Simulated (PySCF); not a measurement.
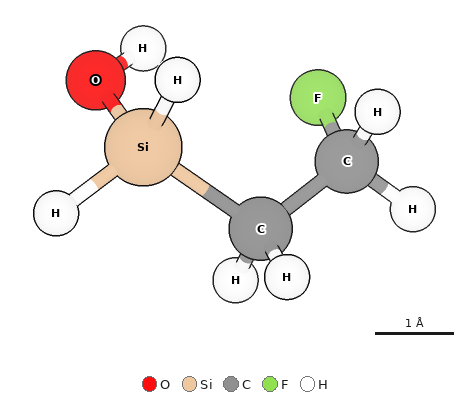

**Figure 1.** The structure as given in the input (ball-and-stick view, seen at a tilt). Bond lengths as drawn: C–C 1.48 Å, C–F 1.37 Å, C–H 1.07 to 1.14 Å, C–Si 1.93 Å, H–O 0.99 Å, H–Si 1.46 to 1.47 Å and O–Si 1.61 Å.

# Run report: C$_{2}$H$_{7}$FOSi, geometry relaxation

- system: C$_{2}$H$_{7}$FOSi
- method: PBE0-D3(BJ)/def2-SVP geometry optimisation, gas phase (PySCF 2.14.0)

What the program printed:
```
step   0  E = -544.33968774  max force = 0.045778
step   1  E = -544.34717167  max force = 0.004793
step   2  E = -544.34777064  max force = 0.003073
step   3  E = -544.34791154  max force = 0.001206
step   4  E = -544.34795383  max force = 0.000425
step   5  E = -544.34799682  max force = 0.001653
step   6  E = -544.34803512  max force = 0.002133
step   7  E = -544.34805882  max force = 0.001372
step   8  E = -544.34807004  max force = 0.000177
optimisation converged
```

Trajectory as extended XYZ (Å, eV, eV/Å), 9 frames, from step=0 to step=8:
```
12
Properties=species:S:1:pos:R:3:forces:R:3 step=0 energy=-14812.23737
O     1.7308    0.9008    0.9713   -0.7548   2.3540   1.6725
Si    1.3875   -0.2153   -0.1421   -1.0297  -1.0295  -0.3187
C    -0.4390   -0.8149   -0.0124    1.2915   0.5910   1.0660
C    -1.3876    0.2980   -0.2659   -2.2595  -0.3697   0.4303
F    -1.2077    1.3496    0.5893    0.6045   0.6015   0.6312
H     1.0482    1.5820    1.2035    0.9081  -1.0483  -0.4638
H     1.5901    0.3088   -1.4975    0.0625   0.0785  -0.6264
H     2.3215   -1.2868    0.1943    0.3118  -0.6007  -0.1852
H    -0.6036   -1.2175    1.0097    0.0632   0.0267  -0.2480
H    -0.6213   -1.6114   -0.7076   -0.1506  -0.7960  -0.7104
H    -2.4643   -0.0254   -0.0849    0.8897   0.1243  -0.4380
H    -1.3149    0.7040   -1.2666    0.0634   0.0681  -0.8094
12
Properties=species:S:1:pos:R:3:forces:R:3 step=1 energy=-14812.44102
O     1.6279    0.9931    1.0445   -0.1407  -0.1230  -0.2464
Si    1.4121   -0.1956   -0.1084   -0.1623  -0.0456   0.1332
C    -0.3864   -0.8015    0.0092    0.1216   0.0558  -0.1090
C    -1.3877    0.3010   -0.2558   -0.0191  -0.0585   0.0113
F    -1.1606    1.3612    0.6169   -0.0033   0.0284  -0.0351
H     0.7915    1.4782    1.0863    0.0669   0.1753   0.2345
H     1.6205    0.3182   -1.4985    0.0441  -0.0034  -0.0460
H     2.3596   -1.3062    0.1700    0.0501  -0.0300  -0.0117
H    -0.5523   -1.2115    1.0189   -0.0028  -0.0536   0.0095
H    -0.5592   -1.6239   -0.7086    0.0359   0.0341   0.0345
H    -2.4271   -0.0347   -0.0993    0.0203   0.0428   0.0034
H    -1.2985    0.6943   -1.2840   -0.0107  -0.0222   0.0218
12
Properties=species:S:1:pos:R:3:forces:R:3 step=2 energy=-14812.45732
O     1.6435    0.9862    1.0468   -0.1580  -0.0676  -0.1480
Si    1.4007   -0.1941   -0.1099   -0.0406   0.0797   0.1248
C    -0.3887   -0.8014    0.0074    0.0046   0.0465  -0.0114
C    -1.3955    0.2948   -0.2637    0.0167   0.0264   0.0161
F    -1.1673    1.3716    0.5879    0.0146  -0.0183  -0.0202
H     0.8347    1.5079    1.1562    0.1285  -0.0188   0.0489
H     1.6117    0.3200   -1.5022    0.0232   0.0008   0.0029
H     2.3517   -1.3088    0.1558    0.0106   0.0057  -0.0046
H    -0.5510   -1.2149    1.0174   -0.0144  -0.0273  -0.0106
H    -0.5552   -1.6252   -0.7078    0.0292  -0.0021  -0.0037
H    -2.4340   -0.0364   -0.0996   -0.0045   0.0008   0.0188
H    -1.3110    0.6728   -1.2971   -0.0098  -0.0258  -0.0131
12
Properties=species:S:1:pos:R:3:forces:R:3 step=3 energy=-14812.46115
O     1.6493    0.9778    1.0513   -0.0136  -0.0592  -0.0480
Si    1.3927   -0.1918   -0.1076    0.0319   0.0620   0.0619
C    -0.3927   -0.8005    0.0038   -0.0253  -0.0030   0.0150
C    -1.4003    0.2928   -0.2695    0.0095   0.0238   0.0064
F    -1.1608    1.3779    0.5673   -0.0021  -0.0096  -0.0233
H     0.8617    1.5183    1.1917    0.0064   0.0046  -0.0021
H     1.6141    0.3273   -1.4969   -0.0011   0.0014   0.0060
H     2.3450   -1.3073    0.1522   -0.0034  -0.0018  -0.0028
H    -0.5562   -1.2186    1.0119   -0.0095  -0.0133  -0.0107
H    -0.5517   -1.6250   -0.7121    0.0207  -0.0022  -0.0145
H    -2.4379   -0.0350   -0.0923    0.0007   0.0070   0.0188
H    -1.3236    0.6564   -1.3087   -0.0142  -0.0098  -0.0068
12
Properties=species:S:1:pos:R:3:forces:R:3 step=4 energy=-14812.46230
O     1.6541    0.9702    1.0592    0.0186  -0.0133   0.0218
Si    1.3913   -0.1904   -0.1031    0.0193   0.0152   0.0039
C    -0.3948   -0.7993    0.0007   -0.0186  -0.0016   0.0168
C    -1.4040    0.2926   -0.2739    0.0012   0.0070  -0.0040
F    -1.1578    1.3855    0.5493    0.0124  -0.0003  -0.0118
H     0.8766    1.5214    1.2087   -0.0179   0.0054  -0.0184
H     1.6187    0.3344   -1.4892   -0.0074   0.0023   0.0029
H     2.3406   -1.3098    0.1517   -0.0068  -0.0034  -0.0005
H    -0.5604   -1.2218    1.0067   -0.0070  -0.0072  -0.0060
H    -0.5474   -1.6232   -0.7176    0.0137   0.0052  -0.0136
H    -2.4402   -0.0326   -0.0840    0.0005   0.0010   0.0130
H    -1.3370    0.6456   -1.3174   -0.0078  -0.0103  -0.0042
12
Properties=species:S:1:pos:R:3:forces:R:3 step=5 energy=-14812.46347
O     1.6531    0.9600    1.0754    0.0460   0.0324   0.0850
Si    1.3896   -0.1883   -0.0950   -0.0013  -0.0287  -0.0507
C    -0.3970   -0.7988   -0.0039   -0.0085  -0.0176   0.0134
C    -1.4058    0.2926   -0.2807    0.0029  -0.0218  -0.0231
F    -1.1418    1.3972    0.5199   -0.0010   0.0250   0.0040
H     0.8843    1.5225    1.2258   -0.0241  -0.0007  -0.0312
H     1.6240    0.3465   -1.4759   -0.0079   0.0024   0.0006
H     2.3336   -1.3136    0.1536   -0.0038   0.0003   0.0030
H    -0.5662   -1.2273    0.9990   -0.0034  -0.0015  -0.0024
H    -0.5407   -1.6204   -0.7268    0.0049   0.0100  -0.0079
H    -2.4403   -0.0255   -0.0695    0.0020   0.0072   0.0105
H    -1.3532    0.6275   -1.3309   -0.0056  -0.0071  -0.0011
12
Properties=species:S:1:pos:R:3:forces:R:3 step=6 energy=-14812.46451
O     1.6529    0.9466    1.1034    0.0454   0.0555   0.1097
Si    1.3894   -0.1847   -0.0818   -0.0306  -0.0666  -0.0884
C    -0.3986   -0.7977   -0.0089    0.0092  -0.0023   0.0119
C    -1.4085    0.2913   -0.2921   -0.0104  -0.0362  -0.0278
F    -1.1275    1.4157    0.4740    0.0143   0.0225   0.0134
H     0.8919    1.5217    1.2441   -0.0259   0.0079  -0.0280
H     1.6328    0.3650   -1.4552   -0.0056   0.0036   0.0015
H     2.3261   -1.3177    0.1589    0.0022   0.0041   0.0046
H    -0.5731   -1.2332    0.9899   -0.0004   0.0043   0.0017
H    -0.5302   -1.6160   -0.7378   -0.0017   0.0083  -0.0008
H    -2.4397   -0.0172   -0.0522    0.0015   0.0019   0.0009
H    -1.3759    0.5989   -1.3512    0.0020  -0.0031   0.0011
12
Properties=species:S:1:pos:R:3:forces:R:3 step=7 energy=-14812.46516
O     1.6449    0.9416    1.1256    0.0210   0.0380   0.0705
Si    1.3889   -0.1812   -0.0714   -0.0273  -0.0455  -0.0585
C    -0.3981   -0.7991   -0.0114    0.0113  -0.0075   0.0004
C    -1.4080    0.2877   -0.3015   -0.0044  -0.0296  -0.0205
F    -1.1129    1.4252    0.4405    0.0010   0.0243   0.0155
H     0.8851    1.5231    1.2485   -0.0063   0.0041  -0.0178
H     1.6377    0.3795   -1.4391   -0.0021   0.0025   0.0000
H     2.3243   -1.3156    0.1671    0.0061   0.0066   0.0038
H    -0.5767   -1.2375    0.9854    0.0008   0.0058   0.0031
H    -0.5212   -1.6158   -0.7436   -0.0035   0.0004   0.0051
H    -2.4372   -0.0116   -0.0429    0.0008   0.0011  -0.0025
H    -1.3870    0.5762   -1.3661    0.0026  -0.0002   0.0008
12
Properties=species:S:1:pos:R:3:forces:R:3 step=8 energy=-14812.46546
O     1.6386    0.9454    1.1337   -0.0053   0.0015   0.0075
Si    1.3893   -0.1783   -0.0672   -0.0091  -0.0084  -0.0056
C    -0.3960   -0.8013   -0.0104    0.0067   0.0020  -0.0031
C    -1.4071    0.2831   -0.3057   -0.0024  -0.0086  -0.0045
F    -1.1135    1.4254    0.4313   -0.0014   0.0012   0.0005
H     0.8763    1.5273    1.2413    0.0050   0.0066  -0.0018
H     1.6383    0.3850   -1.4338   -0.0011   0.0017  -0.0002
H     2.3284   -1.3088    0.1738    0.0053   0.0049   0.0010
H    -0.5760   -1.2378    0.9868    0.0014   0.0044   0.0034
H    -0.5160   -1.6190   -0.7418   -0.0023  -0.0036   0.0061
H    -2.4362   -0.0152   -0.0454   -0.0001  -0.0026  -0.0036
H    -1.3863    0.5668   -1.3715    0.0032   0.0008   0.0004
```

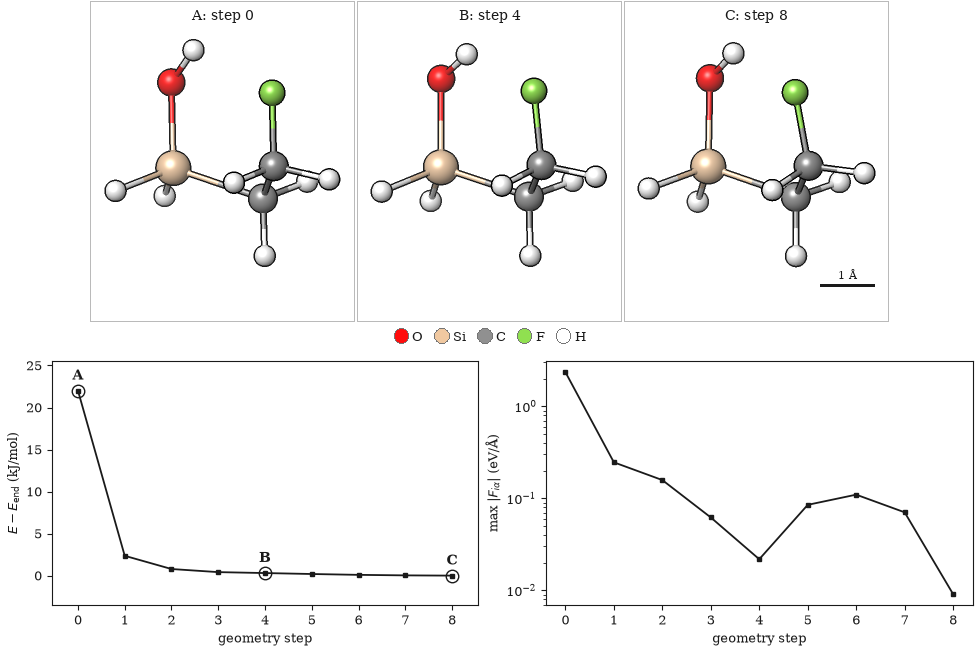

**Figure 2.** Frames of the relaxation (ball-and-stick view, seen at a tilt) above the curves, on which the letters mark them (steps are counted from 0).

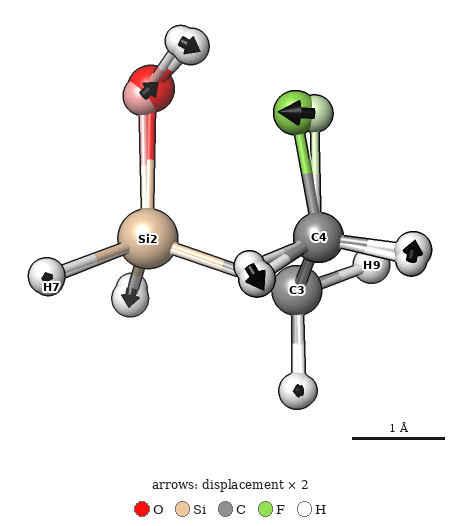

**Figure 3.** Start (faint) and end (solid) with the displacements as black arrows, magnified 2 times (ball-and-stick view, seen at a tilt). The two geometries are laid on each other by the best rigid fit. The atom that moves furthest after the best rigid fit is F5 (0.21 Å). Largest moves by element: F 0.21 Å, H 0.16 Å, O 0.12 Å, C 0.04 Å, Si 0.04 Å. Among the contacts that change: O1–Si2 1.613 → 1.663 Å, C4–H11 1.139 → 1.103 Å, Si2–C3 1.927 → 1.892 Å, Si2–H7 1.467 → 1.499 Å. Among the angles that change: Si2–O1–H6 119.4° → 111.7°, O1–Si2–H8 102.3° → 107.5°, H7–Si2–H8 112.7° → 109.1°. After 8 geometry steps the energy has fallen by 22.0 kJ/mol. Largest force component: 2.4 eV/Å at the start, 0.0091 eV/Å at the end. (Atoms are counted from 1 in the order of the input.)

The run was set up as follows.

The input:
```
{"job": {"xc": "PBE0", "basis": "def2-SVP", "d3": "d3bj", "grid": 1, "shake": 0.01, "kind": "geom"}, "charge": 0, "multiplicity": 1}
O      1.730770     0.900830     0.971330
Si     1.387530    -0.215330    -0.142080
C     -0.439050    -0.814950    -0.012450
C     -1.387580     0.297960    -0.265930
F     -1.207720     1.349550     0.589280
H      1.048240     1.581990     1.203490
H      1.590070     0.308820    -1.497530
H      2.321460    -1.286790     0.194350
H     -0.603560    -1.217480     1.009660
H     -0.621300    -1.611440    -0.707590
H     -2.464270    -0.025390    -0.084910
H     -1.314900     0.703960    -1.266640
```

The first line tells a small driver script what to run in PySCF; the rest is the geometry in Å.

Command:
```bash
OMP_NUM_THREADS=1 python <driver script> task.json out
```

Key numbers:

| quantity | value |
| --- | --- |
| outcome | converged |
| total energy | −544.348070 hartree |
| dipole moment | 2.78 D |
| point group | C1 |
| hardware | 1 CPU thread, shared host |
| wall time | 36 s |
| peak memory | 0.45 GiB |

Hardware: one thread of Arm Neoverse V2. The machine was shared with other jobs.
